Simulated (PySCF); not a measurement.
# One shape, several levels: C2H4GeO2 (SMILES O=[CH][GeH2][CH]=O)

Wanted: a comparison of 6 runs (HF/STO-3G, B3LYP/3-21G, B3LYP/6-31G*, TPSS/6-31G*, PBE0/def2-SVP, MP2/def2-TZVP) of C2H4GeO2. The job is set up through a Python script.

The results are computed with PySCF 2.14.0.

## 1. Starting point

C2H4GeO2: 9 atoms, total charge 0, spin state singlet. As SMILES, `O=[CH][GeH2][CH]=O`. Geometry: a GFN2-xTB relaxation, a rough one for these elements and not checked as a minimum. This is one conformer, not always the lowest.

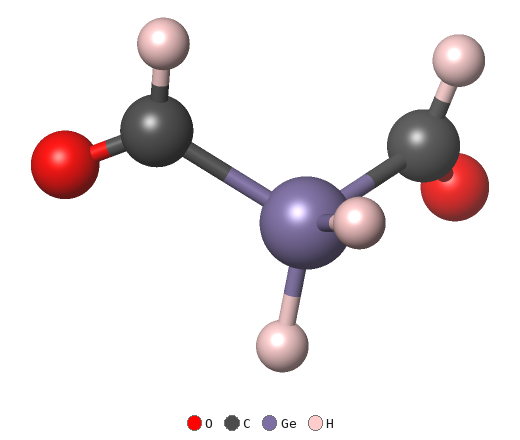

Viewed from a chosen angle; oxygen red, carbon dark grey, germanium purple, hydrogen pink.

## 2. Energy and forces at HF/STO-3G (run 1)

mol.xyz reads:

```xyz
9

O      2.051900     1.668370    -0.085940
C      1.303710     0.980010     0.541890
Ge     0.310000    -0.578790    -0.246450
C     -1.673820    -0.261170    -0.290750
O     -2.298210    -0.142870    -1.302310
H      1.119010     1.180450     1.617060
H      0.828670    -0.904960    -1.612960
H      0.536490    -1.745430     0.684640
H     -2.177740    -0.195610     0.694810
```

job.py reads:

```python
import pyscf.grad
from pyscf import gto, scf

mol = gto.M(
    atom='mol.xyz',
    basis='sto-3g',
    charge=0,
    max_memory=1860,
    spin=0,
    verbose=4,
)

myscf = scf.RHF(mol)
myscf.conv_tol = 1e-10
myscf.kernel()
if not myscf.converged:
    myscf = myscf.newton().run(myscf.mo_coeff, myscf.mo_occ)

e_tot = myscf.e_tot
print('Final energy', e_tot)
grad = myscf.Gradients().kernel()
myscf.analyze()
```

The run is started by

```
OMP_NUM_THREADS=1 python job.py
```

The log of the run:

```text
PySCF version 2.14.0

[... 83 lines left out ...]
One-electron Energy =                -3832.203142871496766
[... 6 lines left out ...]
MO #2   energy= -50.4200856594596  occ= 2
[... 4 lines left out ...]
MO #7   energy= -20.3052779067676  occ= 2
[... 4 lines left out ...]
MO #12  energy= -4.54295620329417  occ= 2
[... 4 lines left out ...]
MO #17  energy= -0.76733054012103  occ= 2
[... 4 lines left out ...]
MO #22  energy= -0.677937305074713 occ= 2
[... 4 lines left out ...]
MO #27  energy= -0.502171456332506 occ= 2
[... 4 lines left out ...]
MO #32  energy= -0.28361897876516  occ= 2
[... 4 lines left out ...]
MO #37  energy= 0.503597671880196  occ= 0
[... 4 lines left out ...]
MO #42  energy= 0.997726201054928  occ= 0
[... 15 lines left out ...]
pop of  2 Ge 4s           1.14208
pop of  2 Ge 2px          1.99999
pop of  2 Ge 2py          2.00000
pop of  2 Ge 2pz          1.99999
pop of  2 Ge 3px          1.99885
pop of  2 Ge 3py          1.99888
pop of  2 Ge 3pz          1.99885
pop of  2 Ge 4px          0.79077
pop of  2 Ge 4py          0.81526
pop of  2 Ge 4pz          0.84584
pop of  2 Ge 3dxy         1.99262
pop of  2 Ge 3dyz         1.98323
pop of  2 Ge 3dz^2        1.98629
pop of  2 Ge 3dxz         1.99264
pop of  2 Ge 3dx2-y2      1.98672
pop of  3 C 1s            1.99988
pop of  3 C 2s            1.12340
pop of  3 C 2px           1.03816
pop of  3 C 2py           0.90430
pop of  3 C 2pz           0.94390
pop of  4 O 1s            1.99991
pop of  4 O 2s            1.73957
pop of  4 O 2px           1.73656
pop of  4 O 2py           1.11131
pop of  4 O 2pz           1.53902
pop of  5 H 1s            0.99398
pop of  6 H 1s            1.09735
pop of  7 H 1s            1.11073
pop of  8 H 1s            0.99394
 ** Mulliken atomic charges  **
charge of    0O =     -0.12643
charge of    1C =     -0.00965
charge of    2Ge =      0.46809
charge of    3C =     -0.00964
charge of    4O =     -0.12636
charge of    5H =      0.00602
charge of    6H =     -0.09735
charge of    7H =     -0.11073
charge of    8H =      0.00606
Dipole moment(X, Y, Z, Debye): -0.05363, -1.09066,  1.80350
```

Wall time 3.6 s (1 thread of Intel Xeon at 2.70GHz, shared host); peak memory 0.12 GiB.

## 3. Energy and forces at B3LYP/3-21G (run 2)

run.py reads:

```python
# O=[CH][GeH2][CH]=O
from pyscf import gto, dft

mol = gto.Mole()
mol.atom = '''
O      3.877529     3.152762    -0.162403
C      2.463655     1.851950     1.024024
Ge     0.585815    -1.093755    -0.465723
C     -3.163061    -0.493540    -0.549438
O     -4.342987    -0.269985    -2.461009
H      2.114622     2.230727     3.055801
H      1.565959    -1.710127    -3.048053
H      1.013819    -3.298385     1.293782
H     -4.115332    -0.369649     1.313001
'''
mol.max_memory = 1860
mol.verbose = 3
mol.spin = 0
mol.basis = '3-21g'
mol.unit = 'bohr'
mol.build()

calc0 = dft.RKS(mol)
calc0.xc = 'b3lyp'
calc0.conv_tol = 1e-10
calc0.grids.level = 5
calc0.kernel()
if not calc0.converged:
    calc0 = calc0.newton().run(calc0.mo_coeff, calc0.mo_occ)

e_tot = calc0.e_tot
print('E = %.10f Eh' % e_tot)
grad = calc0.nuc_grad_method().kernel()
dip = calc0.dip_moment()
pop, q = calc0.mulliken_pop()
```

The run is started by

```
OMP_NUM_THREADS=1 python run.py
```

The log of the run:

```text
converged SCF energy = -2294.72083192072
E = -2294.7208319207 Eh
--------------- RKS gradients ---------------
         x                y                z
0 O    -0.0359831304    -0.0317615436     0.0330724323
1 C     0.0370194839     0.0331428010    -0.0261005522
2 Ge     0.0067294265    -0.0120504076    -0.0063236012
3 C    -0.0327788665     0.0043136081    -0.0458264962
4 O     0.0281254001    -0.0053165517     0.0514334005
5 H     0.0020133681     0.0016760344    -0.0043028496
6 H    -0.0034813017     0.0002020090     0.0121980327
7 H    -0.0012818521     0.0091052100    -0.0089637063
8 H    -0.0003632837     0.0006818287    -0.0051805437
----------------------------------------------
Dipole moment(X, Y, Z, Debye): -0.21242, -1.13884,  2.44071
 ** Mulliken pop  **
pop of  0 O 1s            1.98562
pop of  0 O 2s            0.44190
pop of  0 O 3s            1.53792
pop of  0 O 2px           0.61843
pop of  0 O 2py           0.69186
pop of  0 O 2pz           0.81190
pop of  0 O 3px           0.68681
pop of  0 O 3py           0.75182
pop of  0 O 3pz           0.85309
pop of  1 C 1s            1.98568
pop of  1 C 2s            0.41768
pop of  1 C 3s            0.92231
pop of  1 C 2px           0.47464
pop of  1 C 2py           0.51362
pop of  1 C 2pz           0.58888
pop of  1 C 3px           0.33951
pop of  1 C 3py           0.39676
pop of  1 C 3pz           0.40370
pop of  2 Ge 1s           1.99981
pop of  2 Ge 2s           1.99788
pop of  2 Ge 3s           1.99544
pop of  2 Ge 4s           0.90569
pop of  2 Ge 5s           0.33495
pop of  2 Ge 2px          1.99787
pop of  2 Ge 2py          1.99795
pop of  2 Ge 2pz          1.99798
pop of  2 Ge 3px          1.98121
pop of  2 Ge 3py          1.98157
pop of  2 Ge 3pz          1.98196
pop of  2 Ge 4px          0.55695
pop of  2 Ge 4py          0.55998
pop of  2 Ge 4pz          0.59327
pop of  2 Ge 5px          0.10313
pop of  2 Ge 5py          0.15484
pop of  2 Ge 5pz          0.20394
pop of  2 Ge 3dxy         1.98801
pop of  2 Ge 3dyz         1.98621
pop of  2 Ge 3dz^2        1.98605
pop of  2 Ge 3dxz         1.98975
pop of  2 Ge 3dx2-y2      1.98423
pop of  3 C 1s            1.98568
pop of  3 C 2s            0.41772
pop of  3 C 3s            0.92212
pop of  3 C 2px           0.57703
pop of  3 C 2py           0.38076
pop of  3 C 2pz           0.61972
pop of  3 C 3px           0.47121
pop of  3 C 3py           0.43711
pop of  3 C 3pz           0.23141
pop of  4 O 1s            1.98562
pop of  4 O 2s            0.44189
pop of  4 O 3s            1.53787
pop of  4 O 2px           0.81591
pop of  4 O 2py           0.54538
pop of  4 O 2pz           0.76111
pop of  4 O 3px           0.85963
pop of  4 O 3py           0.66471
pop of  4 O 3pz           0.76719
pop of  5 H 1s            0.48085
pop of  5 H 2s            0.36862
pop of  6 H 1s            0.43295
pop of  6 H 2s            0.64178
pop of  7 H 1s            0.43160
pop of  7 H 2s            0.67194
pop of  8 H 1s            0.48100
pop of  8 H 2s            0.36839
 ** Mulliken atomic charges  **
charge of    0O =     -0.37936
charge of    1C =     -0.04277
charge of    2Ge =      0.72133
charge of    3C =     -0.04275
charge of    4O =     -0.37931
charge of    5H =      0.15053
charge of    6H =     -0.07474
charge of    7H =     -0.10354
charge of    8H =      0.15061
```

Wall time 25 s (1 thread of Intel Xeon at 2.70GHz, shared host); peak memory 0.66 GiB.

Runs 3 to 5 aren't shown in full; the table further down has their settings and results.

## 4. Energy and forces at MP2/def2-TZVP (run 6)

job.py reads:

```python
# O=[CH][GeH2][CH]=O
from pyscf import gto, scf, mp

mol = gto.Mole()
mol.atom = '''
O        2.051900       1.668370      -0.085940
C        1.303710       0.980010       0.541890
Ge       0.310000      -0.578790      -0.246450
C       -1.673820      -0.261170      -0.290750
O       -2.298210      -0.142870      -1.302310
H        1.119010       1.180450       1.617060
H        0.828670      -0.904960      -1.612960
H        0.536490      -1.745430       0.684640
H       -2.177740      -0.195610       0.694810
'''
mol.max_memory = 1860
mol.spin = 0
mol.verbose = 4
mol.basis = 'def2-tzvp'
mol.charge = 0
mol.build()

calc0 = scf.RHF(mol)
calc0.conv_tol = 1e-10
calc0.kernel()
if not calc0.converged:
    calc0 = calc0.newton().run(calc0.mo_coeff, calc0.mo_occ)

pt = mp.MP2(calc0, frozen=13).run()
e_final = pt.e_tot
print('Final energy', e_final)
grad = pt.nuc_grad_method().kernel()
calc0.analyze()
```

The run is started by

```
OMP_NUM_THREADS=1 python job.py
```

The log of the run:

```text
PySCF version 2.14.0

[... 89 lines left out ...]
Two-electron Energy =                 1222.882484087213925
[... 19 lines left out ...]
MO #16  energy= -1.65732395256482  occ= 2
[... 17 lines left out ...]
MO #34  energy= 0.0959623320360976 occ= 0
[... 17 lines left out ...]
MO #52  energy= 0.468792850146275  occ= 0
[... 17 lines left out ...]
MO #70  energy= 0.867450929963042  occ= 0
[... 17 lines left out ...]
MO #88  energy= 1.44685558608016   occ= 0
[... 17 lines left out ...]
MO #106 energy= 2.10995069751488   occ= 0
[... 17 lines left out ...]
MO #124 energy= 2.82552416481712   occ= 0
[... 17 lines left out ...]
MO #142 energy= 3.37071144197447   occ= 0
[... 17 lines left out ...]
MO #160 energy= 4.12274386700796   occ= 0
[... 17 lines left out ...]
MO #178 energy= 6.54615874516902   occ= 0
[... 17 lines left out ...]
MO #196 energy= 45.2221848629716   occ= 0
[... 169 lines left out ...]
pop of  4 O 4f-1          0.00008
pop of  4 O 4f+0          0.00016
pop of  4 O 4f+1          0.00063
pop of  4 O 4f+2          0.00019
pop of  4 O 4f+3          0.00001
pop of  5 H 1s            0.92310
pop of  5 H 2s            0.00674
pop of  5 H 3s            0.00278
pop of  5 H 2px           0.00009
pop of  5 H 2py           0.00030
pop of  5 H 2pz           0.00186
pop of  6 H 1s            1.07627
pop of  6 H 2s            0.00469
pop of  6 H 3s            0.00038
pop of  6 H 2px           0.00049
pop of  6 H 2py           0.00022
pop of  6 H 2pz           0.00306
pop of  7 H 1s            1.10312
pop of  7 H 2s            0.00334
pop of  7 H 3s            0.00064
pop of  7 H 2px           0.00012
pop of  7 H 2py           0.00224
pop of  7 H 2pz           0.00123
pop of  8 H 1s            0.92304
pop of  8 H 2s            0.00675
pop of  8 H 3s            0.00279
pop of  8 H 2px           0.00085
pop of  8 H 2py           0.00002
pop of  8 H 2pz           0.00139
 ** Mulliken atomic charges  **
charge of    0O =     -0.41390
charge of    1C =      0.14762
charge of    2Ge =      0.59796
charge of    3C =      0.14759
charge of    4O =     -0.41376
charge of    5H =      0.06512
charge of    6H =     -0.08511
charge of    7H =     -0.11069
charge of    8H =      0.06517
Dipole moment(X, Y, Z, Debye): -0.17917, -1.68255,  3.12636
```

It took 5.9 min on 1 thread of Intel Xeon at 2.70GHz, shared host; peak memory 3.1 GiB.

## 5. All runs side by side

```
run                               level  integration grid  frozen core orbitals   energy (Eh)  dipole moment (D) of the reference  HOMO energy (eV)  LUMO energy (eV)  wall time
  1                           HF/STO-3G                 –                     –  -2276.518183                                2.11             -7.72              7.31      3.6 s
  2                         B3LYP/3-21G                 5                     –  -2294.720832                                2.70             -6.24             -1.67       25 s
  3  B3LYP/6-31G* (spherical functions)                 5                     –  -2305.757496                                2.85             -6.52             -1.92       48 s
  4   TPSS/6-31G* (spherical functions)                 5                     –  -2305.723545                                2.71             -5.46             -2.63       67 s
  5                       PBE0/def2-SVP                 5                     –  -2305.054148                                2.83             -6.87             -1.87       48 s
  6                       MP2/def2-TZVP                 –                    13  -2304.201699                                3.55            -10.53              1.83    5.9 min
```

## 6. What came out

| quantity | value |
| --- | --- |
| run 6: total energy | -2304.20170 Eh |
| run 6: dipole moment (Hartree–Fock density) | 3.55 D |
| run 6: HOMO energy (Hartree–Fock orbitals) | -10.53 eV |
| run 6: LUMO energy (Hartree–Fock orbitals) | 1.83 eV |
| run 6: HOMO–LUMO gap (Hartree–Fock orbitals) | 12.35 eV |
| run 6: correlation energy (13 core orbitals frozen) | -1011.0 mEh |
| run 6: largest force on an atom | 1.706 eV/Å |

Over runs 1, 2, 3, 4, 5 the dipole moment (its size) runs from 2.11 D (HF/STO-3G) to 2.85 D (B3LYP/6-31G*). The two ends differ in method and basis. Over runs 1, 2, 3, 4, 5 the HOMO–LUMO gap runs from 2.83 eV (TPSS/6-31G*) to 15.02 eV (HF/STO-3G). Totals of different functionals can't be ranked against each other. In run 1 the basis is minimal, so the values are rough. All runs together took 9.1 min, the longest 5.9 min.
